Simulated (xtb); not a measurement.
# Run report: CuH$_{4}$Cl$_{2}$O$_{2}$, geometry relaxation (part 1 of 3)

- system: CuH$_{4}$Cl$_{2}$O$_{2}$ (cis-Cu(H2O)2Cl2), multiplicity 2, SMILES [OH2]->[Cu](<-[OH2])([Cl])[Cl]
- method: GFN2-xTB (xtb 6.7.1)

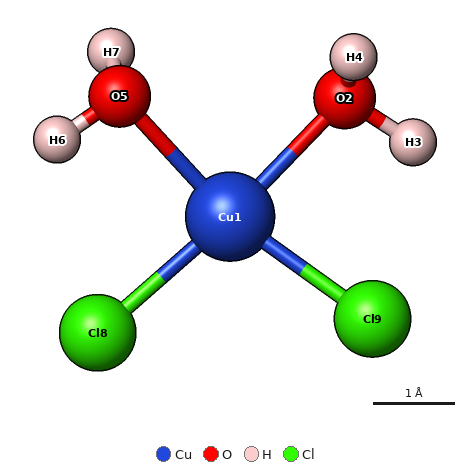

*The input geometry (ball-and-stick view, seen at a tilt; atoms are numbered from 1 in the order of the input). Sticks mark near contacts.*

The input (input.xyz)
```
9
cis-Cu(H2O)2Cl2
Cu    -0.45849    -0.49524     0.19448
O      1.49590    -0.40801    -0.51935
H      1.76989    -1.40286    -0.53784
H      2.02033     0.05406     0.05517
O     -0.49728     1.59228     0.21844
H     -1.41740     1.71671     0.42305
H     -0.38153     1.87340    -0.79129
Cl    -2.64100    -0.51747     0.44916
Cl     0.14297    -2.51890     0.80254
```

Run on 1 thread of Intel Xeon @ 2.70GHz, 189 GiB of memory available, shared host.

Launch command:
```bash
xtb input.xyz --chrg 0 --uhf 1 --opt lax --gfn 2 > xtb.out 2> xtb.err
```

Output
```
* xtb version 6.7.1
   ID    Z sym.   atoms
    1   29 Cu     1
    2    8 O      2, 5
    3    1 H      3, 4, 6, 7
    4   17 Cl     8, 9

           -------------------------------------------------
          |                Calculation Setup                |
           -------------------------------------------------

          program call               : xtb input.xyz --chrg 0 --uhf 1 --opt lax --gfn 2
          coordinate file            : input.xyz
          omp threads                :                     1

molecular fragmentation (1/2 indicates fragments):
111111112
# atoms in fragment 1/2:     8     1
 fragment masses (1/2) :      135.03       35.45
CMA distance (Bohr)    :   4.844
constraining FC (au)   :  0.0500

           -------------------------------------------------
          |                 G F N 2 - x T B                 |
           -------------------------------------------------

      * Hamiltonian:
        H0-scaling (s, p, d)           1.850000    2.230000    2.230000
        zeta-weighting                 0.500000
      * Dispersion:
        s8                             2.700000
        a1                             0.520000
        a2                             5.000000
        s9                             5.000000
      * Repulsion:
        kExp                           1.500000    1.000000
        rExp                           1.000000
      * Coulomb:
        alpha                          2.000000
        third order                    shell-resolved
        anisotropic                    true
        a3                             3.000000
        a5                             4.000000
        cn-shift                       1.200000
        cn-exp                         4.000000
        max-rad                        5.000000

          ...................................................
          :                      SETUP                      :
          :.................................................:
          :  # basis functions                  42          :
          :  # atomic orbitals                  39          :
          :  # shells                           17          :
          :  # electrons                        41          :
          :  max. iterations                   250          :
          :  Hamiltonian                  GFN2-xTB          :
          :  restarted?                      false          :
          :  GBSA solvation                  false          :
          :  PC potential                    false          :
          :  electronic temp.          300.0000000     K    :
          :  accuracy                    1.0000000          :
          :  -> integral cutoff          0.2500000E+02      :
          :  -> integral neglect         0.1000000E-07      :
          :  -> SCF convergence          0.1000000E-05 Eh   :
          :  -> wf. convergence          0.1000000E-03 e    :
          :  Broyden damping             0.4000000          :
          :  net charge                          0          :
          :  unpaired electrons                  1          :
          ...................................................

 iter      E             dE          RMSdq      gap      omega  full diag
   1    -23.2159666 -0.232160E+02  0.500E+00    8.68       0.0  T
   2    -23.2528824 -0.369158E-01  0.329E+00    8.35       1.0  T
   3    -23.2561566 -0.327427E-02  0.182E+00    7.92       1.0  T
   4    -23.2575366 -0.138000E-02  0.559E-01    7.45       1.0  T
   5    -23.2578400 -0.303353E-03  0.323E-01    7.54       1.0  T
   6    -23.2580561 -0.216147E-03  0.150E-01    7.62       1.0  T
   7    -23.2581006 -0.444817E-04  0.678E-02    7.63       1.0  T
   8    -23.2581103 -0.964313E-05  0.236E-02    7.61       1.4  T
   9    -23.2581111 -0.828351E-06  0.117E-02    7.61       2.8  T
  10    -23.2581113 -0.193382E-06  0.527E-03    7.61       6.3  T
  11    -23.2581113 -0.547776E-07  0.418E-03    7.61       8.0  T
  12    -23.2581114 -0.572403E-07  0.196E-03    7.61      17.0  T
  13    -23.2581114 -0.111091E-07  0.104E-03    7.61      32.0  T
  14    -23.2581114 -0.204714E-08  0.767E-04    7.61      43.5  T
  15    -23.2581114 -0.159122E-08  0.328E-04    7.61     101.6  T

   *** convergence criteria satisfied after 15 iterations ***

         #    Occupation            Energy/Eh            Energy/eV
      -------------------------------------------------------------
         1        2.0000           -1.0326784             -28.1006
       ...           ...                  ...                  ...
        15        2.0000           -0.4284239             -11.6580
        16        2.0000           -0.4245614             -11.5529
        17        2.0000           -0.4048908             -11.0176
        18        2.0000           -0.4046743             -11.0117
        19        2.0000           -0.4021470             -10.9430
        20        2.0000           -0.3995838             -10.8732
        21        1.0000           -0.3775595             -10.2739 (HOMO)
        22                         -0.0978191              -2.6618 (LUMO)
        23                         -0.0529782              -1.4416
        24                         -0.0177361              -0.4826
        25                          0.0486229               1.3231
        26                          0.0603412               1.6420
       ...                                ...                  ...
        39                          0.4341467              11.8137
      -------------------------------------------------------------
                  HL-Gap            0.2797403 Eh            7.6121 eV
             Fermi-level           -0.3131131 Eh           -8.5202 eV

 SCC (total)                   0 d,  0 h,  0 min,  0.017 sec
 SCC setup                      ...        0 min,  0.000 sec (  1.092%)
 Dispersion                     ...        0 min,  0.000 sec (  0.287%)
 classical contributions        ...        0 min,  0.000 sec (  0.145%)
 integral evaluation            ...        0 min,  0.002 sec ( 13.821%)
 iterations                     ...        0 min,  0.010 sec ( 60.280%)
 molecular gradient             ...        0 min,  0.004 sec ( 22.810%)
 printout                       ...        0 min,  0.000 sec (  1.441%)

         :::::::::::::::::::::::::::::::::::::::::::::::::::::
         ::                     SUMMARY                     ::
         :::::::::::::::::::::::::::::::::::::::::::::::::::::
         :: total energy             -23.193329587926 Eh    ::
         :: gradient norm              0.138917185311 Eh/a0 ::
         :: HOMO-LUMO gap              7.612121660244 eV    ::
         ::.................................................::
         :: SCC energy               -23.258101166587 Eh    ::
         :: -> isotropic ES            0.098480145985 Eh    ::
         :: -> anisotropic ES         -0.006498064469 Eh    ::
         :: -> anisotropic XC         -0.007031183306 Eh    ::
         :: -> dispersion             -0.005708519260 Eh    ::
         :: repulsion energy           0.064771578661 Eh    ::
         :: add. restraining           0.000000000000 Eh    ::
         :: total charge               0.000000000312 e     ::
         :::::::::::::::::::::::::::::::::::::::::::::::::::::

      -----------------------------------------------------------
     |                   =====================                   |
     |                        A N C O P T                        |
     |                   =====================                   |
     |               Approximate Normal Coordinate               |
     |                Rational Function Optimizer                |
      -----------------------------------------------------------
      -----------------------------------------------------------
     |                   =====================                   |
     |                        A N C O P T                        |
     |                   =====================                   |
     |               Approximate Normal Coordinate               |
     |                Rational Function Optimizer                |
      -----------------------------------------------------------

          ...................................................
          :                      SETUP                      :
          :.................................................:
          :   optimization level               lax          :
          :   max. optcycles                   200          :
          :   ANC micro-cycles                  20          :
          :   degrees of freedom                21          :
          :.................................................:
          :   RF solver                   davidson          :
          :   write xtbopt.log                true          :
          :   linear?                        false          :
          :   energy convergence         0.2000000E-04 Eh   :
          :   grad. convergence          0.2500000E-02 Eh/α :
          :   maxmium RF displ.          1.0000000          :
          :   Hlow (freq-cutoff)         0.1000000E-01      :
          :   Hmax (freq-cutoff)         5.0000000          :
          :   S6 in model hess.         20.0000000          :
          ...................................................

generating ANC from exact Hessian ...
Using Lindh-Hessian (1995)
 Shifting diagonal of input Hessian by    1.2287315528256159E-002
 Lowest  eigenvalues of input Hessian
    0.010000    0.011480    0.000000    0.000000    0.000000    0.000000
    0.000000    0.000000    0.012981    0.013549    0.013899    0.014740
    0.016059    0.028224    0.031913    0.038251    0.049940    0.119899
 Highest eigenvalues
    0.340145    0.362793    1.000759    1.084367    1.368573    1.569346

........................................................................
.............................. CYCLE    1 ..............................
........................................................................

 iter      E             dE          RMSdq      gap      omega  full diag
   1    -23.2581114 -0.232581E+02  0.105E-04    7.61       0.0  T
   2    -23.2581114 -0.599343E-11  0.692E-05    7.61     481.6  T
   3    -23.2581114 -0.189360E-11  0.499E-05    7.61     667.8  T
     SCC iter.                  ...        0 min,  0.002 sec
     gradient                   ...        0 min,  0.004 sec
 * total energy  :   -23.1933296 Eh     change       -0.2105232E-09 Eh
   gradient norm :     0.1389170 Eh/α   predicted     0.0000000E+00 (-100.00%)
   displ. norm   :     0.2361350 α      lambda       -0.1649742E-01
   maximum displ.:     0.1276741 α      in ANC's #10, #1, #8, ...

........................................................................
.............................. CYCLE    2 ..............................
........................................................................

 iter      E             dE          RMSdq      gap      omega  full diag
   1    -23.2651979 -0.232652E+02  0.270E-01    8.53       0.0  T
   2    -23.2652344 -0.364599E-04  0.171E-01    8.54       1.0  T
   3    -23.2652434 -0.900394E-05  0.804E-02    8.55       1.0  T
   4    -23.2652475 -0.406268E-05  0.471E-02    8.55       1.0  T
   5    -23.2652493 -0.187945E-05  0.222E-02    8.55       1.5  T
   6    -23.2652502 -0.804168E-06  0.895E-03    8.55       3.7  T
   7    -23.2652503 -0.188096E-06  0.599E-03    8.55       5.6  T
   8    -23.2652505 -0.110313E-06  0.402E-03    8.55       8.3  T
   9    -23.2652505 -0.698247E-07  0.234E-03    8.55      14.3  T
  10    -23.2652505 -0.215306E-07  0.125E-03    8.55      26.6  T
  11    -23.2652505 -0.474892E-08  0.402E-04    8.55      83.0  T
  12    -23.2652505 -0.247613E-09  0.121E-04    8.55     275.5  T
     SCC iter.                  ...        0 min,  0.007 sec
     gradient                   ...        0 min,  0.004 sec
 * total energy  :   -23.2042516 Eh     change       -0.1092199E-01 Eh
   gradient norm :     0.0488916 Eh/α   predicted    -0.8708657E-02 ( -20.26%)
   displ. norm   :     0.1361264 α      lambda       -0.3798062E-02
   maximum displ.:     0.0821642 α      in ANC's #6, #18, #5, ...

........................................................................
.............................. CYCLE    3 ..............................
........................................................................

 iter      E             dE          RMSdq      gap      omega  full diag
   1    -23.2729754 -0.232730E+02  0.171E-01    8.97       0.0  T
   2    -23.2729903 -0.148319E-04  0.978E-02    8.99       1.0  T
   3    -23.2729940 -0.374726E-05  0.278E-02    9.00       1.2  T
   4    -23.2729946 -0.575108E-06  0.121E-02    9.00       2.8  T
   5    -23.2729947 -0.112153E-06  0.621E-03    9.00       5.4  T
   6    -23.2729948 -0.559843E-07  0.355E-03    9.00       9.4  T
   7    -23.2729948 -0.220125E-07  0.243E-03    9.00      13.7  T
   8    -23.2729948 -0.176626E-07  0.932E-04    9.00      35.8  T
   9    -23.2729948 -0.233921E-08  0.628E-04    9.00      53.1  T
     SCC iter.                  ...        0 min,  0.005 sec
     gradient                   ...        0 min,  0.004 sec
 * total energy  :   -23.2057230 Eh     change       -0.1471424E-02 Eh
   gradient norm :     0.0161465 Eh/α   predicted    -0.1934223E-02 (  31.45%)
   displ. norm   :     0.0942093 α      lambda       -0.4205801E-03
   maximum displ.:     0.0717006 α      in ANC's #1, #2, #8, ...

........................................................................
.............................. CYCLE    4 ..............................
........................................................................

 iter      E             dE          RMSdq      gap      omega  full diag
   1    -23.2712372 -0.232712E+02  0.668E-02    8.94       0.0  T
   2    -23.2712392 -0.200959E-05  0.457E-02    8.94       1.0  T
   3    -23.2712398 -0.590748E-06  0.306E-02    8.94       1.1  T
   4    -23.2712404 -0.660284E-06  0.165E-02    8.94       2.0  T
   5    -23.2712406 -0.167780E-06  0.562E-03    8.94       5.9  T
   6    -23.2712406 -0.348319E-07  0.262E-03    8.94      12.7  T
   7    -23.2712407 -0.673132E-08  0.954E-04    8.94      34.9  T
   8    -23.2712407 -0.951946E-09  0.475E-04    8.94      70.2  T
     SCC iter.                  ...        0 min,  0.005 sec
     gradient                   ...        0 min,  0.004 sec
 * total energy  :   -23.2059163 Eh     change       -0.1933298E-03 Eh
   gradient norm :     0.0024928 Eh/α   predicted    -0.2121582E-03 (   9.74%)
   displ. norm   :     0.0388001 α      lambda       -0.5040153E-04
   maximum displ.:     0.0236733 α      in ANC's #1, #10, #3, ...

........................................................................
.............................. CYCLE    5 ..............................
........................................................................

 iter      E             dE          RMSdq      gap      omega  full diag
   1    -23.2710892 -0.232711E+02  0.336E-02    8.94       0.0  T
   2    -23.2710896 -0.399367E-06  0.256E-02    8.94       1.3  T
   3    -23.2710898 -0.209819E-06  0.132E-02    8.94       2.5  T
   4    -23.2710899 -0.762093E-07  0.784E-03    8.94       4.3  T
   5    -23.2710899 -0.452458E-07  0.331E-03    8.94      10.1  T
   6    -23.2710899 -0.106877E-07  0.103E-03    8.94      32.3  T
   7    -23.2710899 -0.143041E-08  0.454E-04    8.94      73.4  T
   8    -23.2710899 -0.382158E-09  0.323E-04    8.94     103.2  T
     SCC iter.                  ...        0 min,  0.005 sec
     gradient                   ...        0 min,  0.004 sec
 * total energy  :   -23.2059456 Eh     change       -0.2922725E-04 Eh
   gradient norm :     0.0021015 Eh/α   predicted    -0.2524050E-04 ( -13.64%)
   displ. norm   :     0.0313311 α      lambda       -0.2213877E-04
   maximum displ.:     0.0219255 α      in ANC's #3, #1, #11, ...

........................................................................
.............................. CYCLE    6 ..............................
........................................................................
```

The xtb run behind this (9 atoms in its input) took 0.16 s of wall time on one thread of Intel Xeon at 2.7 GHz. The machine was shared with other jobs.
